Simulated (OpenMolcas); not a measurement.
# SiHOF (SMILES O[Si]F), step by step

Aim: a single-point energy (UHF/STO-3G), then a single-point energy (CASSCF(2,2)/STO-3G), then a single-point energy (CASPT2(2,2)/STO-3G), then a single-point energy (SC-NEVPT2(2,2)/STO-3G), then a single-point energy (MRCI(2,2)/STO-3G) of SiHOF. 

The calculation is run with OpenMolcas 26.06.

3 further runs of the same task are left out: 3 that didn't finish.

## 1. The structure to begin with

The species is SiHOF (4 atoms), meant as a singlet with charge 0. As SMILES, `O[Si]F`. The Si2–F3 distance was set to 3.297 Å, away from the relaxed value. At this shape a bond of the SMILES string is far longer than usual.

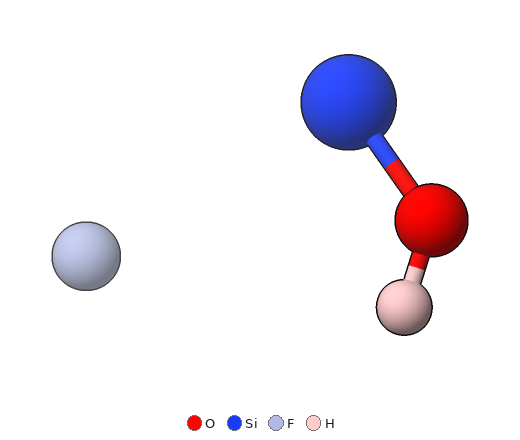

Viewed from a chosen angle; oxygen red, silicon blue, fluorine light blue, hydrogen pink.

## 2. A single-point energy at UHF/STO-3G (run 1)

File step1.inp:

```
>>> EXPORT MOLCAS_PRINT=2

&GATEWAY
 BasLib=$CurrDir
 Coord
 4
 bohr
 O     -2.25605898     3.83312047     1.17996578
 Si    -0.68613121     2.59045547     3.46313288
 F      1.70680064    -2.29480782     0.42758833
 H     -2.35396569     3.19906066    -0.51742402
 Basis=STO-3G
 Group=NoSym

&SEWARD

&SCF
 UHF
 Scramble=0.25
 PrOrbitals=1 1
```

The basis set STO-3G is read from a file made from the Basis Set Exchange's data (not shown).

Started as:

```
$ export MOLCAS_MEM=1860
$ pymolcas step1.inp > step1.log
```

Standard output:

```text
--- Start Module: gateway ---
[...]
--- Stop Module: gateway /rc=_RC_ALL_IS_WELL_ ---
--- Start Module: seward ---
[...]
      Basis functions           20
--- Stop Module: seward /rc=_RC_ALL_IS_WELL_ ---
--- Start Module: scf ---
[...]
       Convergence after  30 Iterations
[...]
::    Total SCF energy                               -457.9334234461
[...]
      Total spin, S                                     0.6175124717
[...]
      Total electronic charge=   32.000000
      Total            charge=   -0.000000
[...]
      Dipole Moment (debye):
      Origin of the operator (angstrom)=   -0.2087    0.7726    1.0204
                   X=  3.3691E-01               Y= -8.1850E-01               Z= -7.1607E-01           Total=  1.1385E+00
      Quadrupole Moment (debye*angstrom):
[...]
--- Stop Module: scf /rc=_RC_ALL_IS_WELL_ ---
[...]
```

It took 1.9 s on 1 thread of Arm Neoverse V2, shared host; peak memory 0.37 GiB.

## 3. A single-point energy at CASSCF(2,2)/STO-3G (run 2)

File step2.inp:

```
>>> EXPORT MOLCAS_PRINT=2
&GATEWAY
BasLib = $CurrDir
Coord
4
bohr
O     -2.25605898     3.83312047     1.17996578
Si    -0.68613121     2.59045547     3.46313288
F      1.70680064    -2.29480782     0.42758833
H     -2.35396569     3.19906066    -0.51742402
Basis = STO-3G
Group = NoSym
&SEWARD
&RASSCF
FileOrb = $CurrDir/step1.UnaOrb
Spin = 1
Nactel = 2 0 0
Inactive = 15
Ras2 = 2
OrbListing = Nothing
OrbAppear = Compact
```

The basis set STO-3G is read from a file made from the Basis Set Exchange's data (not shown).

Started as:

```
$ export MOLCAS_MEM=1860
$ pymolcas step2.inp > step2.log
```

Standard output:

```text
--- Start Module: gateway ---
[...]
--- Stop Module: gateway /rc=_RC_ALL_IS_WELL_ ---
--- Start Module: seward ---
[...]
      Basis functions           20
--- Stop Module: seward /rc=_RC_ALL_IS_WELL_ ---
--- Start Module: rasscf ---
[...]
      Number of active orbitals                  2
[...]
      Spin quantum number                      0.0
[...]
      Active orbitals                            2
[...]
      Number of CSFs                             3
[...]
      Number of root(s) required                 1
[...]
      Convergence after 19 iterations
[...]
      printout of CI-coefficients larger than  0.05 for root  1
      energy=    -457.933684
      conf/sym  11     Coeff  Weight
             1  20  -0.75381 0.56823
             3  02   0.65709 0.43177
      Natural orbitals and occupation numbers for root  1
      sym 1:   1.136470   0.863530
      ************************************************************************************************************************
      *                                                    Final results                                                     *
[...]
::    RASSCF root number  1 Total energy:   -457.93368375
[...]
      Total electronic charge=   32.000000
      Total            charge=   -0.000000
[...]
      Dipole Moment (debye):
      Origin of the operator (angstrom)=   -0.2087    0.7726    1.0204
                   X=  3.2819E-01               Y= -7.9842E-01               Z= -7.0011E-01           Total=  1.1115E+00
      Quadrupole Moment (debye*angstrom):
[...]
--- Stop Module: rasscf /rc=_RC_ALL_IS_WELL_ ---
[...]
```

Wall time 1.8 s (1 thread of Arm Neoverse V2, shared host); peak memory 0.37 GiB.

## 4. The energy at CASPT2(2,2)/STO-3G (run 3)

File step3.input:

```
>>> EXPORT MOLCAS_PRINT=2

&GATEWAY
  BASLIB=$CurrDir
  COORD
  4
  bohr
  O     -2.25605898     3.83312047     1.17996578
  Si    -0.68613121     2.59045547     3.46313288
  F      1.70680064    -2.29480782     0.42758833
  H     -2.35396569     3.19906066    -0.51742402
  BASIS=STO-3G
  GROUP=NoSym

&SEWARD

&RASSCF
  FILEORB=$CurrDir/step2.RasOrb
  SPIN=1
  NACTEL=2 0 0
  INACTIVE=15
  RAS2=2
  ORBLISTING=Nothing
  ORBAPPEAR=Compact

&CASPT2
  IMAGINARY=0.1
  FROZEN=7
```

The basis set STO-3G is read from a file made from the Basis Set Exchange's data (not shown).

Started as:

```
$ export MOLCAS_MEM=1860
$ pymolcas step3.input > step3.log
```

Standard output:

```text
--- Start Module: gateway ---
[...]
--- Stop Module: gateway /rc=_RC_ALL_IS_WELL_ ---
[...]
      Basis functions           20
[...]
--- Start Module: rasscf ---
[...]
      Number of active orbitals                  2
[...]
      Spin quantum number                      0.0
[...]
      Active orbitals                            2
[...]
      Number of CSFs                             3
[...]
      Number of root(s) required                 1
[...]
      Convergence after  4 iterations
[...]
      printout of CI-coefficients larger than  0.05 for root  1
      energy=    -457.933684
      conf/sym  11     Coeff  Weight
             1  20  -0.75381 0.56823
             3  02   0.65709 0.43177
      Natural orbitals and occupation numbers for root  1
      sym 1:   1.136469   0.863531
      ************************************************************************************************************************
      *                                                    Final results                                                     *
[...]
::    RASSCF root number  1 Total energy:   -457.93368375
[...]
      Total electronic charge=   32.000000
      Total            charge=   -0.000000
[...]
      Dipole Moment (debye):
      Origin of the operator (angstrom)=   -0.2087    0.7726    1.0204
                   X=  3.2818E-01               Y= -7.9841E-01               Z= -7.0011E-01           Total=  1.1114E+00
      Quadrupole Moment (debye*angstrom):
[...]
--- Stop Module: rasscf /rc=_RC_ALL_IS_WELL_ ---
--- Start Module: caspt2 ---
[...]
 ###    WARNING: User changed nr of frozen orbitals.                         ###
 ###############################################################################
[...]
      E2 (Variational):          -0.0608636618
      Total energy:            -457.9945474156
[...]
      Reference weight:           0.96944
[...]
::    CASPT2 Root  1     Total energy:   -457.99454742
[...]
--- Stop Module: caspt2 /rc=_RC_ALL_IS_WELL_ ---
[...]
```

Wall time 1.5 s (1 thread of Arm Neoverse V2, shared host); peak memory 0.37 GiB.

## 5. The energy at SC-NEVPT2(2,2)/STO-3G (run 4)

File step4.input:

```
* FHOSi NEVPT2
>>> EXPORT MOLCAS_PRINT=2

&gateway
  baslib
  $CurrDir
  coord
  4
  bohr
  O     -2.25605898     3.83312047     1.17996578
  Si    -0.68613121     2.59045547     3.46313288
  F      1.70680064    -2.29480782     0.42758833
  H     -2.35396569     3.19906066    -0.51742402
  basis
  STO-3G
  group
  NoSym

&seward

&rasscf
  fileorb
  $CurrDir/step2.RasOrb
  spin
  1
  nactel
  2 0 0
  inactive
  15
  ras2
  2
  orblisting
  Nothing
  orbappear
  Compact

&caspt2
  sc-nevpt2
  frozen
  7
```

The basis set STO-3G is read from a file made from the Basis Set Exchange's data (not shown).

Started as:

```
$ export MOLCAS_MEM=1860
$ pymolcas step4.input > step4.log
```

Standard output:

```text
--- Start Module: gateway ---
[...]
--- Stop Module: gateway /rc=_RC_ALL_IS_WELL_ ---
[...]
      Basis functions           20
[...]
--- Start Module: rasscf ---
[...]
      Number of active orbitals                  2
[...]
      Spin quantum number                      0.0
[...]
      Active orbitals                            2
[...]
      Number of CSFs                             3
[...]
      Number of root(s) required                 1
[...]
      Convergence after  4 iterations
[...]
      printout of CI-coefficients larger than  0.05 for root  1
      energy=    -457.933684
      conf/sym  11     Coeff  Weight
             1  20  -0.75381 0.56823
             3  02   0.65709 0.43177
      Natural orbitals and occupation numbers for root  1
      sym 1:   1.136469   0.863531
      ************************************************************************************************************************
      *                                                    Final results                                                     *
[...]
::    RASSCF root number  1 Total energy:   -457.93368375
[...]
      Total electronic charge=   32.000000
      Total            charge=   -0.000000
[...]
      Dipole Moment (debye):
      Origin of the operator (angstrom)=   -0.2087    0.7726    1.0204
                   X=  3.2818E-01               Y= -7.9841E-01               Z= -7.0011E-01           Total=  1.1114E+00
      Quadrupole Moment (debye*angstrom):
[...]
--- Stop Module: rasscf /rc=_RC_ALL_IS_WELL_ ---
--- Start Module: caspt2 ---
[...]
 ###    WARNING: User changed nr of frozen orbitals.                         ###
 ###############################################################################
[...]
      E2 (Variational):          -0.0606051168
[...]
      E2 (Variational):          -0.0606003526
      Total energy:            -457.9942841064
[...]
      Reference weight:           0.96949
[...]
::    SC-NEVPT2 Root  1     Total energy:   -457.99428411
[...]
--- Stop Module: caspt2 /rc=_RC_ALL_IS_WELL_ ---
[...]
```

Run time: 1.5 s. Hardware: 1 thread of Arm Neoverse V2, shared host; peak memory 0.37 GiB.

## 6. A single-point energy at MRCI(2,2)/STO-3G (run 5)

File step5.input:

```
>>> EXPORT MOLCAS_PRINT=2

&GATEWAY
  BASLIB = $CurrDir
  COORD
  4
  bohr
  O     -2.25605898     3.83312047     1.17996578
  Si    -0.68613121     2.59045547     3.46313288
  F      1.70680064    -2.29480782     0.42758833
  H     -2.35396569     3.19906066    -0.51742402
  BASIS = STO-3G
  GROUP = NoSym

&SEWARD

&RASSCF
  FILEORB = $CurrDir/step2.RasOrb
  SPIN = 1
  NACTEL = 2 0 0
  INACTIVE = 15
  RAS2 = 2
  ORBLISTING = Nothing
  ORBAPPEAR = Compact

&MOTRA
  LUMORB
  FROZEN = 7

&GUGA
  ELECTRONS = 18
  SPIN = 1
  INACTIVE = 8
  ACTIVE = 2
  CIALL = 1

&MRCI
  SDCI
```

The basis set STO-3G is read from a file made from the Basis Set Exchange's data (not shown).

Started as:

```
$ export MOLCAS_MEM=1860
$ pymolcas step5.input > step5.log
```

Standard output:

```text
--- Start Module: gateway ---
[...]
--- Stop Module: gateway /rc=_RC_ALL_IS_WELL_ ---
[...]
      Basis functions           20
[...]
      Number of active orbitals                  2
[...]
      Spin quantum number                      0.0
[...]
      Active orbitals                            2
[...]
      Number of CSFs                             3
[...]
      Number of root(s) required                 1
[...]
      Convergence after  4 iterations
[...]
      printout of CI-coefficients larger than  0.05 for root  1
      energy=    -457.933684
      conf/sym  11     Coeff  Weight
             1  20  -0.75381 0.56823
             3  02   0.65709 0.43177
      Natural orbitals and occupation numbers for root  1
      sym 1:   1.136469   0.863531
      ************************************************************************************************************************
      *                                                    Final results                                                     *
[...]
::    RASSCF root number  1 Total energy:   -457.93368375
[...]
      Dipole Moment (debye):
      Origin of the operator (angstrom)=   -0.2087    0.7726    1.0204
                   X=  3.2818E-01               Y= -7.9841E-01               Z= -7.0011E-01           Total=  1.1114E+00
      Quadrupole Moment (debye*angstrom):
[...]
      *** WARNING: Default frozen orbitals is overwritten by user input.
      *** Default values:   4
[...]
--- Start Module: guga ---
[...]
--- Stop Module: guga /rc=_RC_ALL_IS_WELL_ ---
--- Start Module: mrci ---
[...]
       (But an ACPF correction will be computed)
       USE THE DEFAULT ACPF G-VALUE GFAC=  0.11111111111111110
[...]
                      CI ENERGY:  -458.00793620
[...]
                ACPF CORRECTION:    -0.00401245
[...]
      Total electronic charge=   32.000000
      Total            charge=    0.000000
[...]
     ACPF CORRECTION:     -0.00401245
[...]
  CI State   1     Total energy:   -458.00793620     QDav:     -0.00454470     QACPF:     -0.00401245
[...]
--- Stop Module: mrci /rc=_RC_ALL_IS_WELL_ ---
[...]
```

Run time: 1.7 s. Hardware: 1 thread of Arm Neoverse V2, shared host; peak memory 0.37 GiB.

## 7. Results

| quantity | value |
| --- | --- |
| run 1, UHF/STO-3G: total energy | -457.93342 Eh |
| run 1, UHF/STO-3G: dipole moment | 1.14 D |
| run 1, UHF/STO-3G: HOMO energy | -3.31 eV |
| run 1, UHF/STO-3G: LUMO energy | 7.53 eV |
| run 1, UHF/STO-3G: HOMO–LUMO gap | 10.84 eV |
| run 1, UHF/STO-3G: ⟨S²⟩ | 0.999 |
| run 2, CASSCF(2,2)/STO-3G: total energy | -457.93368 Eh |
| run 2, CASSCF(2,2)/STO-3G: dipole moment (CASSCF density) | 1.11 D |
| run 3, CASPT2(2,2)/STO-3G: total energy | -457.99455 Eh |
| run 3, CASPT2(2,2)/STO-3G: dipole moment (CASSCF density) | 1.11 D |
| run 4, SC-NEVPT2(2,2)/STO-3G: total energy | -457.99428 Eh |
| run 4, SC-NEVPT2(2,2)/STO-3G: dipole moment (CASSCF density) | 1.11 D |
| run 5, MRCI(2,2)/STO-3G: total energy | -458.00794 Eh |
| run 5, MRCI(2,2)/STO-3G: dipole moment (CASSCF density) | 1.11 D |

⟨S²⟩ (run 1, UHF/STO-3G) is 1.00 where a pure singlet has 0.00: the reference is spin-contaminated. Mulliken charges (run 1, UHF/STO-3G) run from -0.51 on O1 to +0.35 on Si2. Mulliken charges (run 2, CASSCF(2,2)/STO-3G) run from -0.51 on O1 to +0.35 on Si2; they depend strongly on the basis. Mulliken charges (run 3, CASPT2(2,2)/STO-3G) of the CASSCF density run from -0.51 on O1 to +0.35 on Si2; they depend strongly on the basis. Mulliken charges (run 4, SC-NEVPT2(2,2)/STO-3G) of the CASSCF density run from -0.51 on O1 to +0.35 on Si2; they depend strongly on the basis.
